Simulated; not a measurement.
## Stack of 2H-WS2 under honeycomb AlN, upper layer turned by 180° in a perpendicular field

Aim: how the stack of 2H-WS2 under honeycomb AlN, upper layer turned by 180° screens a field along its normal, and what the field does to its bands. A positive field points along +c.

Main program and level: unnamed code; plane-wave DFT, PBE-D3(BJ), built-in PAW.

### Step 1. Set-up

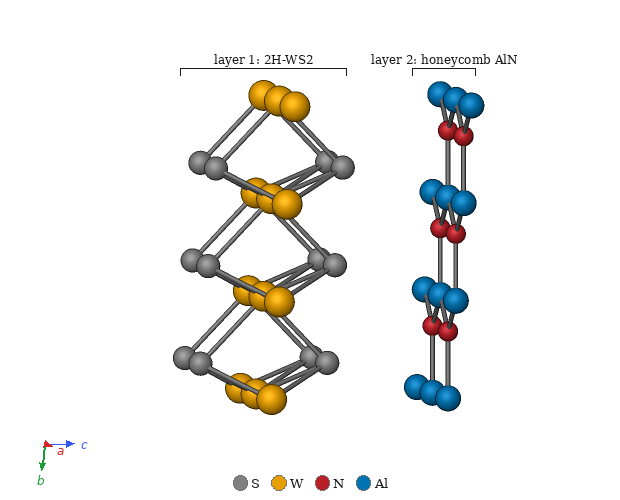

The starting structure, seen from the side, with the c axis across the page (sulfur grey, tungsten orange, nitrogen red, aluminium blue). 2×3×1 cells are drawn. Bonds to atoms that aren't drawn are left out. Some periodic images of atoms are drawn too.

The cell holds 5 atoms: 2 S, 1 W, 1 N and 1 Al. Cell: a = 3.155 Å, b = 3.155 Å, c = 44.176 Å, α = 90.0°, β = 90.0°, γ = 120.0°. Regions: layer 1: 2H-WS2, 3 atoms (2 S and 1 W); layer 2: honeycomb AlN, 2 atoms (1 N and 1 Al). Vacuum lies along c.

Coordinates:

```cif
data_structure
_symmetry_space_group_name_H-M 'P 1'
_symmetry_Int_Tables_number 1
_cell_length_a 3.1550
_cell_length_b 3.1550
_cell_length_c 44.1756
_cell_angle_alpha 90.000
_cell_angle_beta 90.000
_cell_angle_gamma 120.000
_cell_volume 380.81
loop_
_atom_site_label
_atom_site_type_symbol
_atom_site_fract_x
_atom_site_fract_y
_atom_site_fract_z
_atom_site_occupancy
S1 S 0.33333 0.66667 0.42557 1
W2 W 0.00000 0.00000 0.46491 1
S3 S 0.33333 0.66667 0.50425 1
N4 N 0.66667 0.33333 0.57443 1
Al5 Al 0.00000 0.00000 0.57443 1
```

### Step 2. Relaxation

The starting cell is a guess, so the in-plane lattice and the atoms are relaxed first, with the slab cut off from its images along the normal.

Contents of input.yaml:

```yaml
crystal:
  lattice:
    - [3.155, 0.0, 0.0]
    - [-1.5775, 2.7323101489, 0.0]
    - [0.0, 0.0, 44.1756202307]
  atoms:
    - { symbol: S, position: [0.3333333333, 0.6666666667, 0.425574104] }
    - { symbol: W, position: [0.0, 0.0, 0.4649127733] }
    - { symbol: S, position: [0.3333333333, 0.6666666667, 0.5042514427] }
    - { symbol: "N", position: [0.6666666667, 0.3333333333, 0.574425896] }
    - { symbol: Al, position: [0.0, 0.0, 0.574425896] }
  periodic: [true, true, false]
kpoints:
  mp_grid: { grid: [12, 12, 1] }
hamiltonian:
  xc: pbe
  dispersion: d3bj
scf:
  occupations: { method: fermi_dirac, width: 0.05 }
  convergence: { dr2_threshold: 1.0e-09 }
relax:
  f_tol: 0.004
  max_steps: 90
  cell: {}
output:
  write_potential: true
  write_density: true
  volumetric_format: npy
```

Started as:

```sh
$ dft run input.yaml --threads 2 --pin off --max-ram 3072MiB --backend cpu --events-out ev --progress --plain --runs-dir out
```

Numbers of over 12 decimals in the logs are rounded to 6 here.

What it wrote:

```text
Warning: relax.cell: scf.convergence.dr2_threshold = 1e-9 eV is looser than the 1.81982835821e-10 eV advised for a relaxation that steers and ends on the stress (1e-10 eV for each atom of the cell: 5, times the square of relax.cell.stress_2d_tol = 0.05 N/m over 16.6 Å (the atoms' height at the walk's start and 5 Å past either face), 3.016e-2 GPa, over a crystal's default 0.05). What an SCF threshold leaves in a stress goes as its square root, and in the free energy as the threshold itself, and one threshold admits the most on a small cell: [figures from the program's tests cut] Set scf.convergence.dr2_threshold to 1.81982835821e-10 eV or tighter. [rest of the remark cut]
Engine: dft, x86_64-unknown-linux-gnu
Pseudopotentials: kind: paw
Pseudopotential: S, paw, valence charge 6, recommended cutoff 420 eV (normal), S.paw
Pseudopotential: W, paw, valence charge 14, recommended cutoff 420 eV (normal), W.paw
Pseudopotential: N, paw, valence charge 5, recommended cutoff 420 eV (normal), N.paw
Pseudopotential: Al, paw, valence charge 3, recommended cutoff 420 eV (normal), Al.paw
Functional definition: PBE
  parameter kappa = 0.804
  parameter beta = 0.066725
  exchange = pbe_x(kappa = kappa, mu = beta*pi^2/3)
  correlation = pbe_c(beta = beta)
Crystal: 5 atoms, lattice volume = 380.813 Å³
Basis set: ecut = 420 eV, 7371 PW (Γ), exchange–correlation on 48×48×600 points (8 copies of the dense FFT grid, shifted against one another)
Bands: 22, of which v1, the nominal top of the filled ones, is band 17 counted from 1 (16 counted from 0)
Symmetry: 6 space group operations
Space group: P3m1 (ITA 156), of the structure as read, at distance tolerance 7.2e-5 Å
k-points: 19 of 144 (time reversal used)
Non-local potential: S, projectors of the file, l = 0: 2, l = 1: 2, l = 2: 2
Non-local potential: W, projectors of the file, l = 0: 3, l = 1: 2, l = 2: 2, l = 3: 1
Non-local potential: N, projectors of the file, l = 0: 2, l = 1: 2, l = 2: 1
Non-local potential: Al, projectors of the file, l = 0: 2, l = 1: 2, l = 2: 1
PAW form: soft (Blöchl's): semilocal exchange-correlation on the pseudo side does not see the compensation charge
PAW one-centre angular grid: S, 110 points (default); XC on 64 Gauss nodes
PAW one-centre angular grid: W, 590 points (default); XC on 64 Gauss nodes
PAW one-centre angular grid: N, 110 points (default); XC on 64 Gauss nodes
PAW one-centre angular grid: Al, 110 points (default); XC on 64 Gauss nodes
Initial density: superposition of atomic densities (neutral atoms: chi_scale 0, normalization atom), corrected by the library's trained network
Initial wavefunctions: pseudopotential atomic-orbital guess
Functional: x = pbe(κ = 0.804, μ = 0.219515), c = pbe(β = 0.066725)
SCF iter   1: F=—  HF=-13115.549959 eV  |F-HF|=—  |Δ(HF+E_count)|=         —  Δρ=2.46e-3  dr2=5.91e-2  ethr=1.77e-3  ⟨swp⟩=15.1  Hψ=3831  notcnv=0
preconditioner: auto → Resta (q_TF=auto, 1.824 Å⁻¹)  ε∞=2.3  [insulator: Δε(μ)=1.382 eV  Ē_g=8.419 eV  σ=0.050 eV  W_gap=1.00  n_scr=24 (ndim 8)  ℏωp=9.7 eV  f_vac=0.756  D(μ)=0.00/eV (n_scr^D=0)  ε∞_Penn≈2.3  vacuum switching on, ρ_ref=5.1e-3 e/Å³]
SCF iter   2: F=—  HF=-13115.563150 eV  |F-HF|=—  |Δ(HF+E_count)|=   1.32e-2  Δρ=2.15e-3  dr2=1.82e-1  ethr=1.74e-4  ⟨swp⟩=4.6  Hψ=1150  notcnv=0  defer=9
SCF iter   3: F=—  HF=-13115.551263 eV  |F-HF|=—  |Δ(HF+E_count)|=   1.19e-2  Δρ=1.11e-3  dr2=1.45e-2  ethr=1.74e-4  ⟨swp⟩=3.6  Hψ=750  notcnv=0  defer=9
SCF iter   4: F=—  HF=-13115.552288 eV  |F-HF|=—  |Δ(HF+E_count)|=   1.03e-3  Δρ=5.35e-4  dr2=2.24e-3  ethr=4.28e-5  ⟨swp⟩=2.0  Hψ=732  notcnv=0  defer=8
SCF iter   5: F=—  HF=-13115.552562 eV  |F-HF|=—  |Δ(HF+E_count)|=   2.74e-4  Δρ=2.33e-4  dr2=5.43e-4  ethr=6.58e-6  ⟨swp⟩=3.2  Hψ=840  notcnv=0  defer=8
SCF iter   6: F=—  HF=-13115.552572 eV  |F-HF|=—  |Δ(HF+E_count)|=   9.74e-6  Δρ=7.52e-5  dr2=1.75e-5  ethr=1.60e-6  ⟨swp⟩=2.5  Hψ=687  notcnv=0  defer=8
SCF iter   7: F=—  HF=-13115.552458 eV  |F-HF|=—  |Δ(HF+E_count)|=   1.14e-4  Δρ=2.58e-5  dr2=3.35e-6  ethr=5.13e-8  ⟨swp⟩=3.3  Hψ=948  notcnv=0  defer=8
SCF iter   8: F=—  HF=-13115.552322 eV  |F-HF|=—  |Δ(HF+E_count)|=   1.36e-4  Δρ=6.50e-6  dr2=1.92e-7  ethr=9.84e-9  ⟨swp⟩=2.9  Hψ=761  notcnv=0  defer=8
SCF iter   9: F=—  HF=-13115.552323 eV  |F-HF|=—  |Δ(HF+E_count)|=   2.63e-7  Δρ=2.65e-6  dr2=3.41e-8  ethr=5.66e-10  ⟨swp⟩=3.3  Hψ=888  notcnv=0  defer=8
SCF iter  10: F=—  HF=-13115.552323 eV  |F-HF|=—  |Δ(HF+E_count)|=   1.64e-8  Δρ=6.96e-7  dr2=2.73e-9  ethr=1.00e-10  ⟨swp⟩=2.8  Hψ=857  notcnv=0  defer=8
SCF iter  11: F=-13115.552323 eV  HF=-13115.552323 eV  |F-HF|=2.80e-10  |Δ(HF+E_count)|=   7.69e-9  Δρ=1.06e-7  dr2=4.76e-11  ethr=2.94e-12  ⟨swp⟩=12.6  Hψ=3605  notcnv=0
SCF 1 converged in 11 iterations: F = -13115.552323 eV  dr2 = 4.76e-11
  greatest PAW one-centre occupation: 1.000 electrons in one spin orbital (limit 2), on the W atom at site 1 (counted from 0), in its partial waves of l = 0
relax step   1: F+E_penalty+E_count = -13115.55232274 eV  Δ(F+E_penalty+E_count) = +0.000e0 eV  max|allowed force component| = 2.574e0 eV/Å  Δτ_max = 0.0000 Å  P = -7.048 N/m  Ω = 380.813 Å³  fix = [c, alpha, beta]  reactions: c -0.000 N/m  (11 SCF iters, accepted)
Crystal: 5 atoms, lattice volume = 379.062 Å³
Basis set: ecut = 420 eV, 7359 PW (Γ), exchange–correlation on 48×48×600 points (8 copies of the dense FFT grid, shifted against one another)
Initial density: handed on by an earlier stage of this run
Initial wavefunctions: those handed on with the density
iter 1 solved again at ethr=6.50e-4 eV; its pass at ethr=3.10e-3 eV (dr2=2.21e-1 eV) is discarded
SCF iter   1: F=—  HF=-13116.024392 eV  |F-HF|=—  |Δ(HF+E_count)|=         —  Δρ=6.36e-3  dr2=2.53e-1  ethr=6.50e-4  ⟨swp⟩=2.0  Hψ=4078  notcnv=0
eigensolver tolerance schedule calibrated: the retry pair's looser diagonalisation under-reported the residual by θ = 0.13 (0.19/decade); ethr = c·dr2/N_el runs at the constant in force after the calibration composes with the one it found (an armed cap, an earlier calibration), c = 2.8e-2
preconditioner: auto → Resta (q_TF=auto, 1.825 Å⁻¹)  ε∞=2.2  [insulator: Δε(μ)=1.617 eV  Ē_g=8.999 eV  σ=0.050 eV  W_gap=1.00  n_scr=24 (ndim 8)  ℏωp=9.7 eV  f_vac=0.763  D(μ)=0.00/eV (n_scr^D=0)  ε∞_Penn≈2.2  vacuum switching on, ρ_ref=5.9e-3 e/Å³]
SCF iter   2: F=—  HF=-13115.994928 eV  |F-HF|=—  |Δ(HF+E_count)|=   2.95e-2  Δρ=3.71e-3  dr2=1.34e-1  ethr=2.09e-4  ⟨swp⟩=4.4  Hψ=1111  notcnv=0
SCF iter   3: F=—  HF=-13115.973475 eV  |F-HF|=—  |Δ(HF+E_count)|=   2.15e-2  Δρ=1.93e-3  dr2=1.41e-2  ethr=1.11e-4  ⟨swp⟩=3.9  Hψ=1085  notcnv=0  defer=6
[...]
SCF iter   9: F=—  HF=-13116.000088 eV  |F-HF|=—  |Δ(HF+E_count)|=   7.37e-8  Δρ=1.48e-5  dr2=6.97e-7  ethr=4.60e-8  ⟨swp⟩=3.3  Hψ=756  notcnv=0  defer=10
SCF iter  10: F=—  HF=-13115.999948 eV  |F-HF|=—  |Δ(HF+E_count)|=   1.40e-4  Δρ=3.36e-6  dr2=1.13e-7  ethr=2.05e-9  ⟨swp⟩=3.5  Hψ=992  notcnv=0  defer=10
SCF iter  11: F=—  HF=-13115.999948 eV  |F-HF|=—  |Δ(HF+E_count)|=   4.40e-9  Δρ=7.27e-7  dr2=1.04e-8  ethr=3.31e-10  ⟨swp⟩=2.9  Hψ=826  notcnv=0  defer=10
SCF iter  12: F=-13115.999948 eV  HF=-13115.999948 eV  |F-HF|=3.78e-10  |Δ(HF+E_count)|=  6.00e-11  Δρ=1.85e-7  dr2=5.59e-10  ethr=2.94e-12  ⟨swp⟩=11.6  Hψ=4162  notcnv=0
SCF 3 converged in 12 iterations: F = -13115.999948 eV  dr2 = 5.59e-10
relax step   3: F+E_penalty+E_count = -13115.99994835 eV  Δ(F+E_penalty+E_count) = -2.952e-2 eV  max|allowed force component| = 2.134e-1 eV/Å  Δτ_max = 0.1947 Å  P = -0.479 N/m  Ω = 377.551 Å³  energy of the carried Pulay correction = +6.208e-4 eV  fix = [c, alpha, beta]  reactions: c -0.000 N/m  (12 SCF iters, accepted)
[...]
relax step   4: F+E_penalty+E_count = -13116.00229799 eV  Δ(F+E_penalty+E_count) = -2.350e-3 eV  max|allowed force component| = 1.342e-1 eV/Å  Δτ_max = 0.1517 Å  P = -0.627 N/m  Ω = 377.506 Å³  energy of the carried Pulay correction = +6.295e-4 eV  fix = [c, alpha, beta]  reactions: c -0.000 N/m  (12 SCF iters, accepted)
[...]
relax step   5: F+E_penalty+E_count = -13116.00578262 eV  Δ(F+E_penalty+E_count) = -3.485e-3 eV  max|allowed force component| = 5.409e-2 eV/Å  Δτ_max = 0.0598 Å  P = -0.116 N/m  Ω = 377.358 Å³  energy of the carried Pulay correction = +6.579e-4 eV  fix = [c, alpha, beta]  reactions: c -0.000 N/m  (11 SCF iters, accepted)
[...]
relax step   6: F+E_penalty+E_count = -13116.00612754 eV  Δ(F+E_penalty+E_count) = -3.449e-4 eV  max|allowed force component| = 2.000e-3 eV/Å  Δτ_max = 0.0082 Å  P = -0.025 N/m  Ω = 377.001 Å³  energy of the carried Pulay correction = +7.261e-4 eV  fix = [c, alpha, beta]  reactions: c -0.000 N/m  (9 SCF iters, accepted)
[...]
relax step   7: F+E_penalty+E_count = -13116.00614482 eV  Δ(F+E_penalty+E_count) = -1.728e-5 eV  max|allowed force component| = 9.251e-4 eV/Å  Δτ_max = 0.0043 Å  P = +0.003 N/m  Ω = 376.961 Å³  energy of the carried Pulay correction = +7.337e-4 eV  fix = [c, alpha, beta]  reactions: c +0.000 N/m  (9 SCF iters, accepted)
Initial wavefunctions: pseudopotential atomic-orbital guess (no wavefunctions were taken with the density)
iter 1 solved again at ethr=1.79e-7 eV; its pass at ethr=3.10e-3 eV (dr2=6.08e-5 eV) is discarded
SCF iter   1: F=—  HF=-13116.005681 eV  |F-HF|=—  |Δ(HF+E_count)|=         —  Δρ=1.56e-5  dr2=1.29e-7  ethr=1.79e-7  ⟨swp⟩=6.3  Hψ=6058  notcnv=0
preconditioner: auto → Resta (q_TF=auto, 1.827 Å⁻¹)  ε∞=2.2  [insulator: Δε(μ)=1.824 eV  Ē_g=8.962 eV  σ=0.050 eV  W_gap=1.00  n_scr=24 (ndim 8)  ℏωp=9.8 eV  f_vac=0.765  D(μ)=0.00/eV (n_scr^D=0)  ε∞_Penn≈2.2  vacuum switching on, ρ_ref=5.8e-3 e/Å³]
SCF iter   2: F=—  HF=-13116.005429 eV  |F-HF|=—  |Δ(HF+E_count)|=   2.52e-4  Δρ=7.90e-6  dr2=4.09e-8  ethr=3.78e-10  ⟨swp⟩=4.7  Hψ=1297  notcnv=0
SCF iter   3: F=—  HF=-13116.005429 eV  |F-HF|=—  |Δ(HF+E_count)|=   1.02e-7  Δρ=3.10e-6  dr2=3.74e-8  ethr=1.20e-10  ⟨swp⟩=3.3  Hψ=811  notcnv=0
SCF iter   4: F=—  HF=-13116.005429 eV  |F-HF|=—  |Δ(HF+E_count)|=   1.48e-8  Δρ=1.18e-6  dr2=4.49e-8  ethr=1.10e-10  ⟨swp⟩=2.6  Hψ=633  notcnv=0
SCF iter   5: F=—  HF=-13116.005429 eV  |F-HF|=—  |Δ(HF+E_count)|=   3.30e-9  Δρ=4.27e-7  dr2=4.07e-9  ethr=1.10e-10  ⟨swp⟩=1.7  Hψ=457  notcnv=0
SCF iter   6: F=-13116.005429 eV  HF=-13116.005429 eV  |F-HF|=1.11e-10  |Δ(HF+E_count)|=  2.33e-10  Δρ=2.27e-7  dr2=1.62e-10  ethr=2.94e-12  ⟨swp⟩=14.2  Hψ=4205  notcnv=0
SCF 8 converged in 6 iterations: F = -13116.005429 eV  dr2 = 1.62e-10
relax step   8: F+E_penalty+E_count = -13116.00542879 eV  Δ(F+E_penalty+E_count) = +7.160e-4 eV  max|allowed force component| = 9.699e-4 eV/Å  Δτ_max = 0.0000 Å  P = -0.011 N/m  Ω = 376.961 Å³  fix = [c, alpha, beta]  reactions: c -0.000 N/m  stress off target by 1.05e-2 N/m on what of the cell is left free  SCF on the basis re-selected at this cell (its energy is not comparable with the rows above)  (6 SCF iters)
basis re-selected at this cell: Δ(F+E_penalty+E_count) = +7.160e-4 eV, ΔP = -0.014 N/m vs the last step (what re-selecting the basis moved, of the pressure what is left beyond the Pulay correction that the steps carried, after the strain that the cell walked since its last selection, with what the two solves' SCF thresholds leave and, on support functions, any second-order correction that the steps lacked; it is no m [...]
WARN: The output density's exchange-correlation potential varies sharply where the density is thin. Do not read a vacuum level from v_tot or v_xc, or from such a field of the output density. On a cell that repeats whose density bears no net charge and no dipole along the vacuum's axis use v_es (v_loc + v_h of the components); under efield.dipole_correction with no amplitude use v_es + v_field, which holds any externa [...]
SCF converged after 6 iterations
Free energy (F): -13116.005429 eV
Harris-Foulkes:  -13116.005429 eV  (|F-HF|=1.11e-10)
Internal energy: -13116.005429 eV  (E = F + TS)
E sigma→0 (E₀):  -13116.005429 eV
Fermi energy:    -4.540923 eV
--- Per-component energies (eV) ---
  E_band       = -702.553545
  E_kinetic    = 823.012100
  E_local      = -105950.742895  (includes V_loc(G=0)·N_el)
  E_nonlocal   = 113.294767
  E_hartree    = 52495.709129
  E_xc         = -562.712909
  E_vxc        = -521.186634  (∫ρ·V_xc dr)
  E_paw        = -10358.290345  (= ΣΔE_a)
  E_vpaw       = -158.350362  (= ΣTr[D̂ρ^β])
  E_aug_tail   = 0.000033  (compensation charges beyond the density's cutoff)
  E_ewald      = 50325.116244
  E_disp       = -1.391553  (pairwise vdW)
  E_smearing   = -0.000000  (= −TS)
  E_closure    = 0.000000  (closes the sum)
  Σ components = -13116.005429   (vs F -13116.005429, Δ=0.00e0)
--- Forces (eV/Å), atoms counted from 1 ---
  atom   1  S      0.00000000     0.00000000    -0.00096929
  atom   2  W      0.00000000     0.00000000     0.00000639
  atom   3  S      0.00000000     0.00000000     0.00062657
  atom   4  N      0.00000000    -0.00000000     0.00018281
  atom   5  Al     0.00000000     0.00000000     0.00015663
  max |Σ_I F_I| component: 3.10e-6 eV/Å
--- 2D stress c σ (N/m, compression-positive) ---
       -0.010529       0.000000      -0.000000
        0.000000      -0.010529      -0.000000
       -0.000000      -0.000000      -0.000000
  P = ½ c Tr σ = -0.0105 N/m
--- Band table (eV; the first three rows and the last of 19) ---
  k-point 0: bands = [... 13 lower, -7.1126, -6.2528, -6.2528, -5.6886, -2.6282, -2.6282, -2.5221, -2.5221, ... 1 higher]
  k-point 1: bands = [... 13 lower, -6.8436, -6.6052, -6.3086, -5.7151, -2.8624, -2.7324, -2.6313, -2.4064, ... 1 higher]
  k-point 2: bands = [... 13 lower, -7.4728, -6.7241, -6.4554, -5.9641, -3.2883, -2.8538, -2.7255, -1.9143, ... 1 higher]
  k-point 18: bands = [... 13 lower, -8.9187, -8.0768, -5.7602, -5.4263, -3.5862, -2.3374, -1.5635, -0.3292, ... 1 higher]
  the weakly bound empty levels are not read free of the cell's end (no_gap_told)
--- Relaxed structure (7 steps of the walk, 7 accepted, 1 SCFs on fresh bases) ---
  F+E_penalty+E_count = -13116.00542879 eV   max|allowed force component| = 9.699e-4 eV/Å   (the final SCF, on the basis selected at the relaxed cell)
  cell:  # Å, volume = 376.9612 Å³
    - [3.139003, 0.0, 0]
    - [-1.569501, 2.718456, 0]
    - [0, 0, 44.1756202307]
  atoms:
    - { symbol: S, position: [0.333333, 0.666667, 0.430823] }
    - { symbol: W, position: [-8.564935751535885e-17, 1.554312234387977e-17, 0.466678] }
    - { symbol: S, position: [0.333333, 0.666667, 0.502486] }
    - { symbol: N, position: [0.666667, 0.333333, 0.572020] }
    - { symbol: Al, position: [-9.392031922424033e-17, 1.5543122343879793e-17, 0.571583] }
```

Wall time 3.9 min (2 threads of Intel Xeon at 2.50GHz (Skylake/Cascade Lake), shared host); peak memory 0.65 GiB; 6.5 min of CPU time.

Relaxation path:

```
step  energy less that of the first step (eV)  largest force component (eV/Å)  volume (Å³)
   1                                   0.0000                          2.5735       380.81
   2                                  -0.4181                          0.7629       379.06
   3                                  -0.4476                          0.2134       377.55
   4                                  -0.4500                          0.1342       377.51
   5                                  -0.4535                          0.0541       377.36
   6                                  -0.4538                          0.0020       377.00
   7                                  -0.4538                          0.0009       376.96
  8*                                  -0.4531                          0.0010       376.96
```

Relaxation steps marked * repeat the geometry before them on a plane-wave basis chosen anew for their cell, so energy and pressure can jump there.

Forces are held to the 6 operations that the run works with; a distortion that breaks them can't arise in this run.

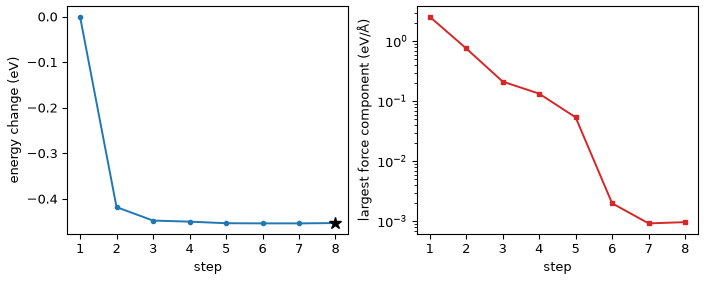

Energy and largest force along the relaxation. Stars mark steps on a basis chosen anew.

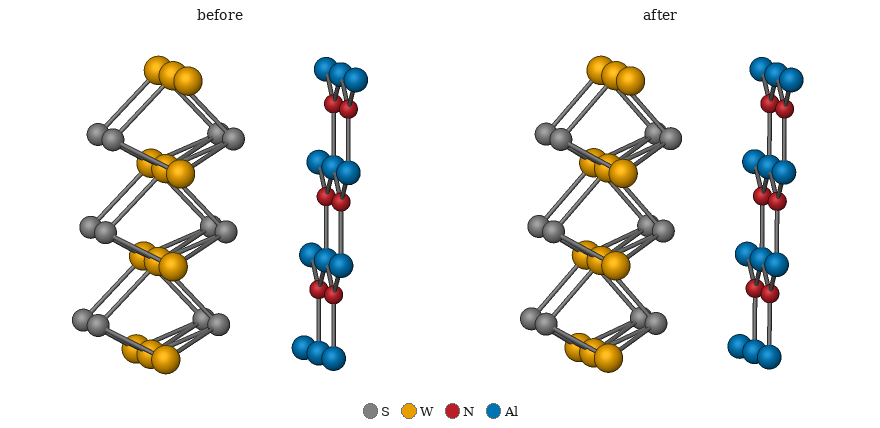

Before and after, at one scale. Bonds to atoms that aren't drawn are left out.

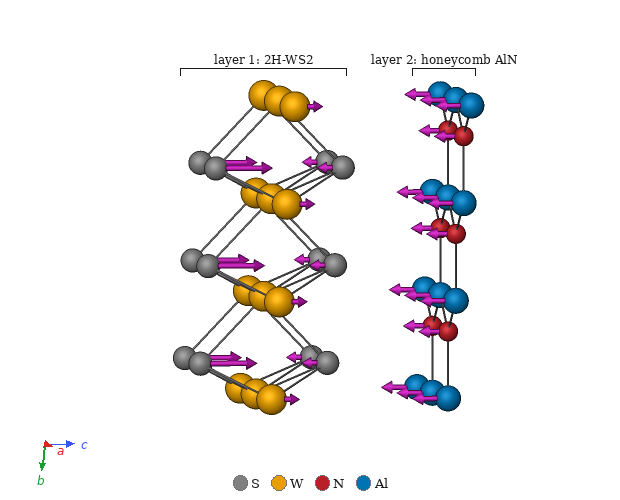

Displacements in the relaxation, exaggerated, measured against the changing cell; the longest in the cell stands for 0.23 Å. Bonds to atoms that aren't drawn are left out. 2×3×1 cells are drawn. Some periodic images of atoms are drawn too.

```
cell as run  before  after  change
      a (Å)   3.155  3.139  -0.5 %
      b (Å)   3.155  3.139  -0.5 %
```

The atoms that moved most (Å, along periodic axes as changes of fractional coordinates times the final cell, across vacuum about the mean position):

```
atom     dx     dy      dz  length
  S1  0.000  0.000   0.232   0.232
 Al5  0.000  0.000  -0.126   0.126
  N4  0.000  0.000  -0.106   0.106
  S3  0.000  0.000  -0.078   0.078
  W2  0.000  0.000   0.078   0.078
```

Final coordinates:

```xyz
5
Lattice="3.1390 0.0000 0.0000 -1.5695 2.7185 0.0000 0.0000 0.0000 44.1756" Properties=species:S:1:pos:R:3
S     0.0000    1.8123   19.0319
W     0.0000    0.0000   20.6158
S     0.0000    1.8123   22.1976
N     1.5695    0.9062   25.2693
Al    0.0000    0.0000   25.2500
```

The lattice constant a goes from 3.155 to 3.139 Å.

(Continued in part 2 of 2.)

[Logs are printed without paths, hosts, clocks, repeated set-up lines and the standing remarks that a program may print on its own settings, such as how far it seeks lower states.]

[Hosts, paths, dates, database ids (printed as entryN), source tags and the programs' standing remarks are cut or masked in the printed files.]

[Maps of the electrostatic potential energy from the program leave out the sawtooth potential of an applied field or a dipole correction, so their vacuum need not be flat; planar profiles and work functions include it.]
